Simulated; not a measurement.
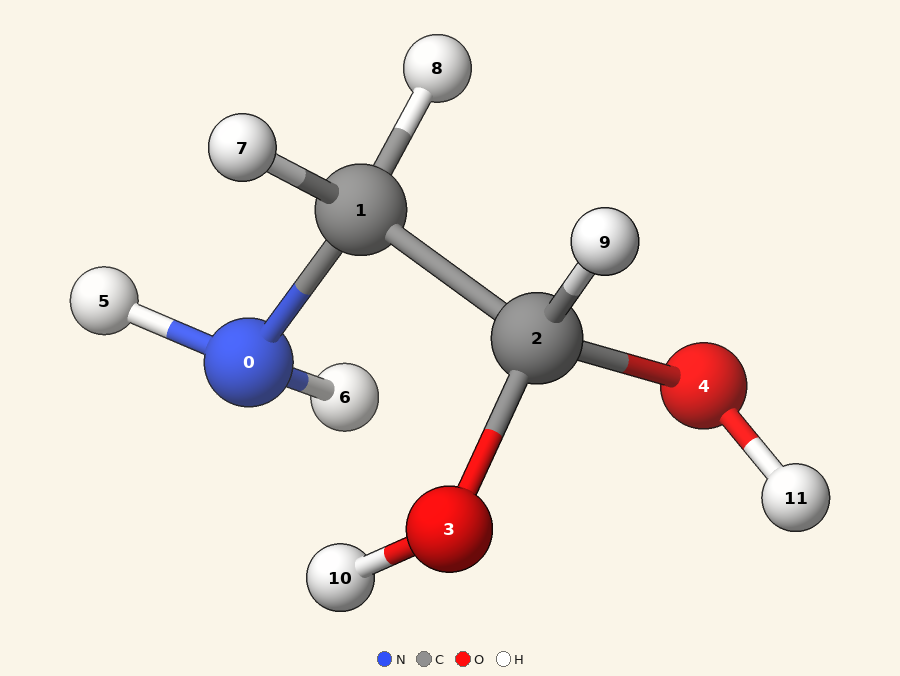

Starting geometry of the run. Atoms are numbered from 0, in the order of the input.

Input file:

```yaml
crystal:
  periodic: [false, false, false]
  atoms:
    - {symbol: N, position_ang: [-1.280447, 0.127149, -0.681544]}
    - {symbol: C, position_ang: [-0.639983, -0.136694, 0.597107]}
    - {symbol: C, position_ang: [0.859085, -0.200235, 0.358196]}
    - {symbol: O, position_ang: [1.151202, -1.046896, -0.701925]}
    - {symbol: O, position_ang: [1.273912, 1.123552, 0.095875]}
    - {symbol: H, position_ang: [-2.270097, -0.070395, -0.654682]}
    - {symbol: H, position_ang: [-1.154917, 1.096000, -0.944801]}
    - {symbol: H, position_ang: [-0.968884, -1.113043, 0.959419]}
    - {symbol: H, position_ang: [-0.849530, 0.607729, 1.374818]}
    - {symbol: H, position_ang: [1.384422, -0.595133, 1.236201]}
    - {symbol: H, position_ang: [0.414859, -0.916202, -1.324610]}
    - {symbol: H, position_ang: [2.157377, 1.068868, -0.280053]}
basis:
  gaussian: {orbitals: "6-31G*"}
hamiltonian: {xc: {name: PBE}, dispersion: d3bj}
md: {timestep: 1 fs, n_steps: 30, ensemble: nvt_langevin, temperature: 500, initial_velocities: maxwell_boltzmann, friction: 0.01, seed: 618}
```

Command:

```sh
dft run in.yaml --threads 4 --pin off --events-out ev --progress --plain --max-ram 10444MiB
```

Result (its end):

```
mean field -7762.19739103 eV, -285.2554927142 hartree, gradient 9.8e-6 eV, S^2 0.000000; 1 other end points of the search recorded, 0 dependent functions left out
the calculation of the forces begins
reference -7762.19741376 eV, -285.2554935493 hartree; 21, 21 occupied and 68, 68 virtual orbitals, 1100 factors
md step    30: t =    30.00 fs  T =   331.7 K  F+E_penalty+E_count = -7762.41031680 eV  E_kin = 0.514572 eV  (49 SCF iters, 3 dispersion substeps)
Total energy: -7762.41033952 eV, -285.2633184268 hartree
Atom 0 at    -1.251527     0.169380    -0.647266 Å, force     1.798992     0.607870     0.604664 eV/Å
Atom 1 at    -0.578196    -0.141121     0.606062 Å, force     2.070375    -0.089088     1.144981 eV/Å
Atom 2 at     0.964543    -0.232914     0.280654 Å, force    -1.052617    -0.125437     0.231875 eV/Å
Atom 3 at     1.181268    -1.023496    -0.862034 Å, force    -0.230794    -0.171268     0.245779 eV/Å
Atom 4 at     1.414864     1.110788     0.076702 Å, force    -1.415888    -0.296278     0.409874 eV/Å
Atom 5 at    -2.129676    -0.260241    -0.713804 Å, force    -1.974758    -0.611340    -0.058686 eV/Å
Atom 6 at    -1.330636     1.182742    -0.662910 Å, force    -0.302100     0.212130    -0.504444 eV/Å
Atom 7 at    -0.771350    -1.177029     0.995715 Å, force    -0.594819     0.730393    -0.240574 eV/Å
Atom 8 at    -0.598020     0.648581     1.467680 Å, force    -0.629829    -1.116148    -1.169068 eV/Å
Atom 9 at     1.449111    -0.720221     1.185197 Å, force     0.060087     0.342358    -0.827212 eV/Å
Atom 10 at     0.370423    -0.836692    -1.424288 Å, force     0.320783     0.198698     0.323636 eV/Å
Atom 11 at     2.347247     0.989808     0.157332 Å, force     1.950568     0.318109    -0.160826 eV/Å
Dipole moment:    -0.388475     0.074394     0.230450 e Å
```

The calculation finished and met its thresholds.

Time and hardware: the calculation behind this (12 atoms in its input) took 16 s (wall time) on 4 threads of Intel Xeon Platinum 8581C. The host was shared, and the program was a development build.
